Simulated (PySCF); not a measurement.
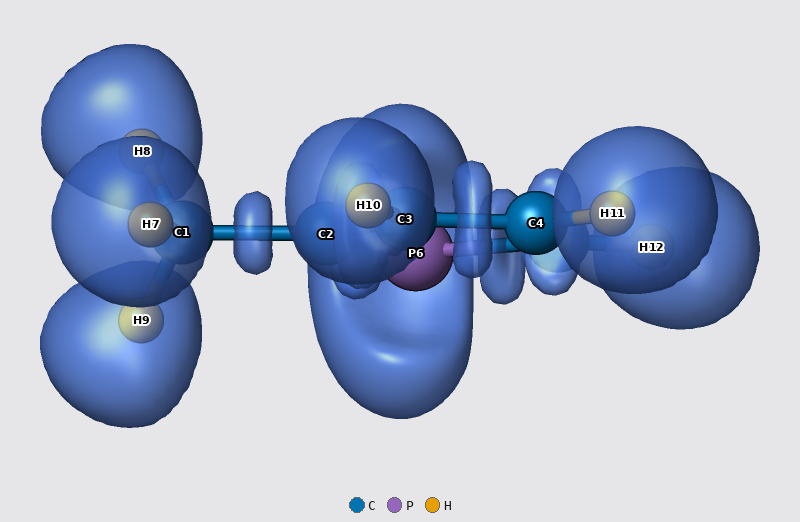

Figure. C₅H₆P (SMILES Cc1ccc[p-]1) (charge −1). Isosurface of the electron localisation function at 0.85 (blue), seen from one side. Core shells and regions of very low density are left out.

Geometry: GFN2-xTB.

All numbers below come from PBE0/pcSseg-1, SCF density, gas phase, non-relativistic in PySCF.

```xyz
12

C    -2.0027   -0.0420    0.0253
C    -0.5096   -0.1991   -0.0368
C     0.3792    0.8320    0.1871
C     1.7185    0.4428    0.0699
C     1.8522   -0.8889   -0.2461
P     0.3181   -1.7072   -0.4088
H    -2.2609    0.9757    0.3298
H    -2.4658   -0.2334   -0.9464
H    -2.4471   -0.7374    0.7414
H     0.0638    1.8432    0.4299
H     2.5590    1.1149    0.2154
H     2.7965   -1.4013   -0.3867
```

Q: Where are the electrons localised?

A: The surface consists of four regions between bonded C–C atoms (shared pairs), two regions between bonded C–P atoms (shared pairs), six regions around hydrogen nuclei and one lobe on P, pointing away from the bonds (lone pairs).

Values along some short contacts:
C–C (1.38 Å): the ELF peaks at about 0.95 between the atoms; localised, covalent bonding. C–P (1.75 Å): the ELF peaks at about 0.95 between the atoms: localised, covalent bonding.

The PBE0/pcSseg-1 NMR shielding run behind this (12 atoms in its input) took 49 s on one thread (processor not recorded).
